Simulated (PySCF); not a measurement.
## Run report: C2H7AlO, geometry relaxation

The run: geometry relaxation of C2H7AlO. Method and program: PBE0-D3(BJ)/def2-SVPD geometry optimisation, gas phase (PySCF 2.14.0).

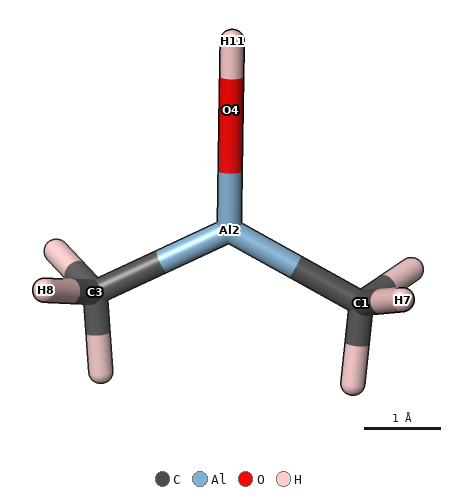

*The structure as given in the input (stick view, seen at a tilt; atoms are numbered from 1 in the order of the input). Sticks mark near contacts.*

Bond lengths as drawn: Al–C 2.00 Å, Al–O 1.65 Å, C–H 1.09 Å and H–O 0.95 Å.

### Results in brief

```tsv
quantity	value
outcome	converged
total energy	−397.673411 hartree
dipole moment	0.36 D
point group	C2
hardware	1 CPU thread, shared host
wall time	33 s
peak memory	0.58 GiB
```

### Input file
```
{"job": {"xc": "PBE0", "basis": "def2-SVPD", "d3": "d3bj", "grid": 2, "kind": "geom"}, "charge": 0, "multiplicity": 1}
C      0.597983     0.690956    -1.607434
Al     0.304713    -0.177133     0.168936
C     -1.444944    -0.202236     1.135727
O      1.589503    -0.919981     0.884031
H     -0.314192     1.110526    -2.033450
H      1.325323     1.504272    -1.537282
H      1.001430    -0.017225    -2.335895
H     -1.795130    -1.225296     1.297534
H     -2.236054     0.330346     0.606028
H     -1.357316     0.250071     2.127307
H      2.328684    -1.344301     1.294498
```

The first line tells a small driver script what to run in PySCF; the rest is the geometry in Å.

Launch command:
```bash
OMP_NUM_THREADS=1 python <driver script> task.json out
```

### What the program printed
```
step   0  E = -397.67098563  max force = 0.027143
step   1  E = -397.67272479  max force = 0.003723
step   2  E = -397.67307607  max force = 0.003149
step   3  E = -397.67340244  max force = 0.000937
step   4  E = -397.67341054  max force = 0.000417
optimisation converged
```

### Trajectory as extended XYZ (Å, eV, eV/Å), 5 frames, from step=0 to step=4
```
11
Properties=species:S:1:pos:R:3:forces:R:3 step=0 energy=-10821.17870
C     0.5980    0.6910   -1.6074   -0.1560  -0.3603   0.7419
Al    0.3047   -0.1771    0.1689   -1.3957   0.8067  -0.7773
C    -1.4449   -0.2022    1.1357    0.7199   0.0340  -0.4234
O     1.5895   -0.9200    0.8840    0.9542  -0.5605   0.5469
H    -0.3142    1.1105   -2.0335   -0.3204   0.1218  -0.0954
H     1.3253    1.5043   -1.5373    0.2242   0.2144   0.0720
H     1.0014   -0.0172   -2.3359    0.1297  -0.2392  -0.1646
H    -1.7951   -1.2253    1.2975   -0.0468  -0.3095   0.0288
H    -2.2361    0.3303    0.6060   -0.2117   0.1775  -0.2105
H    -1.3573    0.2501    2.1273    0.0843   0.1242   0.2739
H     2.3287   -1.3443    1.2945    0.0182  -0.0094   0.0077
11
Properties=species:S:1:pos:R:3:forces:R:3 step=1 energy=-10821.22602
C     0.3625    0.0646   -1.7685    0.0295   0.1914  -0.0455
Al    0.2826   -0.1701    0.1666    0.1083  -0.0480   0.0191
C    -1.1989    0.4278    1.2847   -0.1514  -0.1308  -0.0044
O     1.5877   -0.9393    0.9188   -0.1264   0.0618  -0.0428
H    -0.5745    0.4511   -2.2007    0.0134  -0.0248   0.0321
H     1.1349    0.8349   -1.9549   -0.0297  -0.0361  -0.0735
H     0.6674   -0.8183   -2.3512    0.0044  -0.0369   0.1095
H    -1.6991   -0.4894    1.6497   -0.0358   0.0788   0.0384
H    -1.9605    1.0038    0.7350    0.0489  -0.0081  -0.0069
H    -0.9226    1.0007    2.1835    0.0983  -0.0247  -0.0479
H     2.3211   -1.3657    1.3365    0.0402  -0.0225   0.0219
11
Properties=species:S:1:pos:R:3:forces:R:3 step=2 energy=-10821.23558
C     0.3660    0.0745   -1.7671    0.0507   0.1619  -0.0152
Al    0.2834   -0.1701    0.1660    0.0471  -0.0195   0.0004
C    -1.2034    0.4194    1.2806   -0.1079  -0.1341  -0.0042
O     1.5839   -0.9393    0.9212   -0.0315   0.0078   0.0044
H    -0.5753    0.4476   -2.1993   -0.0070  -0.0234   0.0120
H     1.1347    0.8422   -1.9725   -0.0200  -0.0258  -0.0497
H     0.6726   -0.8198   -2.3295    0.0016  -0.0503   0.0498
H    -1.7174   -0.4849    1.6551   -0.0227   0.0531   0.0244
H    -1.9548    1.0067    0.7309    0.0227   0.0170  -0.0070
H    -0.9060    0.9900    2.1730    0.0680   0.0113  -0.0109
H     2.3169   -1.3662    1.3412   -0.0009   0.0020  -0.0040
11
Properties=species:S:1:pos:R:3:forces:R:3 step=3 energy=-10821.24446
C     0.3822    0.0959   -1.7697    0.0337   0.0301   0.0373
Al    0.2792   -0.1676    0.1623   -0.0482   0.0256  -0.0228
C    -1.2186    0.4002    1.2785    0.0098  -0.0477  -0.0210
O     1.5708   -0.9384    0.9251    0.0376  -0.0309   0.0349
H    -0.5683    0.4344   -2.2084   -0.0157  -0.0128  -0.0138
H     1.1425    0.8568   -2.0159   -0.0007  -0.0046   0.0011
H     0.6930   -0.8257   -2.2862   -0.0092  -0.0122  -0.0152
H    -1.7618   -0.4751    1.6734    0.0032   0.0010  -0.0014
H    -1.9482    1.0188    0.7351   -0.0079   0.0261   0.0052
H    -0.8720    0.9666    2.1572   -0.0017   0.0220   0.0056
H     2.3020   -1.3657    1.3480   -0.0009   0.0033  -0.0099
11
Properties=species:S:1:pos:R:3:forces:R:3 step=4 energy=-10821.24468
C     0.3848    0.0971   -1.7683    0.0139   0.0075   0.0135
Al    0.2783   -0.1679    0.1627   -0.0175   0.0105  -0.0104
C    -1.2204    0.3996    1.2766    0.0042  -0.0133  -0.0087
O     1.5697   -0.9399    0.9271    0.0069  -0.0137   0.0214
H    -0.5665    0.4320   -2.2091   -0.0032  -0.0054  -0.0050
H     1.1446    0.8575   -2.0159    0.0003  -0.0010   0.0001
H     0.6950   -0.8259   -2.2836   -0.0033  -0.0022  -0.0079
H    -1.7656   -0.4740    1.6720    0.0006   0.0008  -0.0002
H    -1.9482    1.0221    0.7345   -0.0010   0.0080   0.0042
H    -0.8724    0.9668    2.1548   -0.0037   0.0076   0.0019
H     2.3014   -1.3674    1.3489    0.0028   0.0012  -0.0089
```

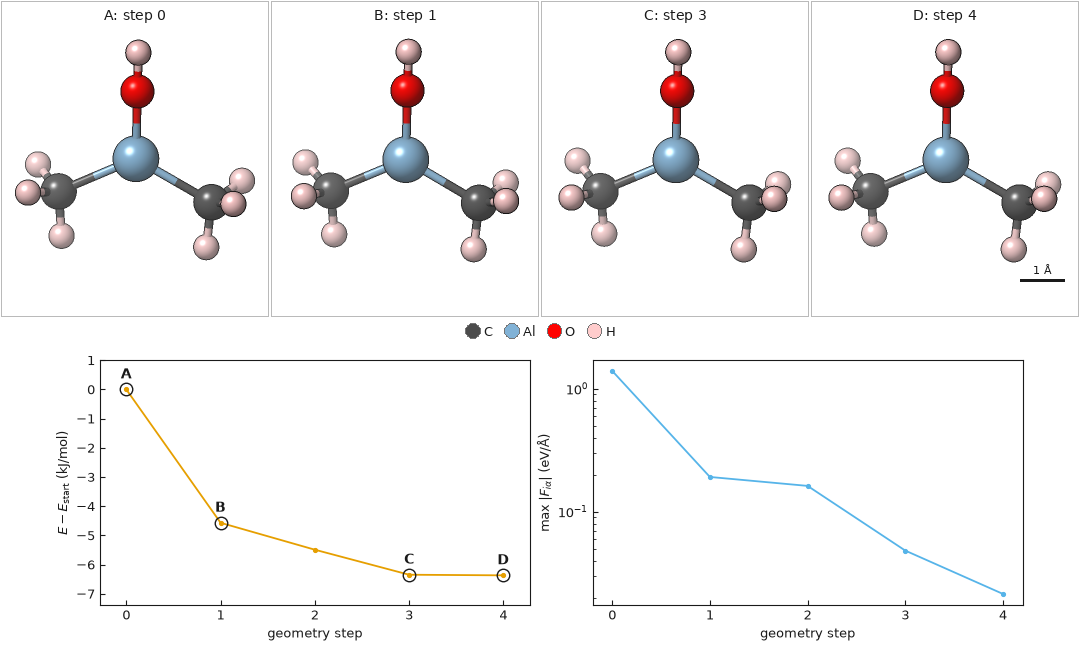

*Frames of the relaxation (ball-and-stick view, seen at a tilt) above the curves, on which the letters mark them (steps are counted from 0).*

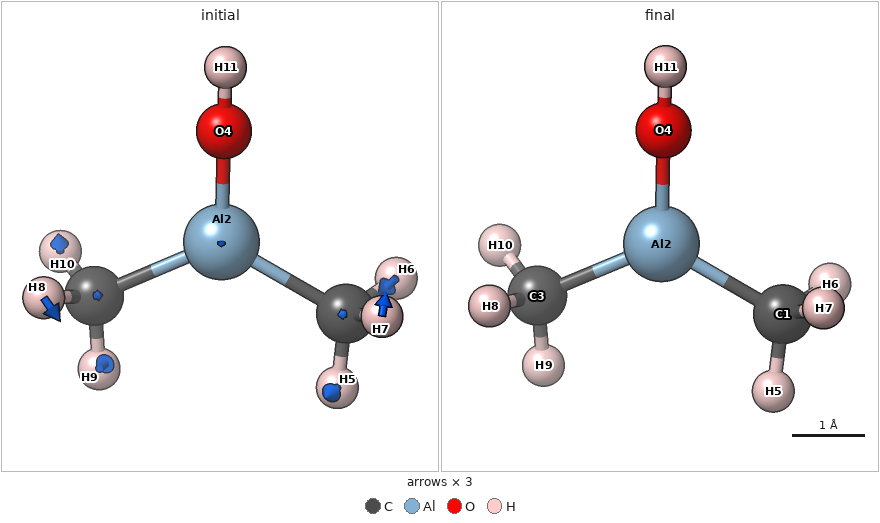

*Before (left) and after (right) the relaxation, at one scale (ball-and-stick view, seen at a tilt). The blue arrows give the displacements, magnified 3 times.*

After 4 geometry steps the energy has fallen by 6.37 kJ/mol. Largest force component: 1.4 eV/Å at the start, 0.021 eV/Å at the end. The largest moves after the best rigid fit, 0.16 Å, are those of H5 and H9. By element the largest moves are H 0.16 Å, C 0.05 Å, Al 0.03 Å, O 0.01 Å. Among the contacts that change: Al2–C3 1.999 → 1.952 Å, Al2–O4 1.647 → 1.688 Å, C1–H5 1.091 → 1.101 Å. (Atoms are counted from 1 in the order of the input.)

Hardware used: one thread of Arm Neoverse V2. The machine was shared with other jobs.
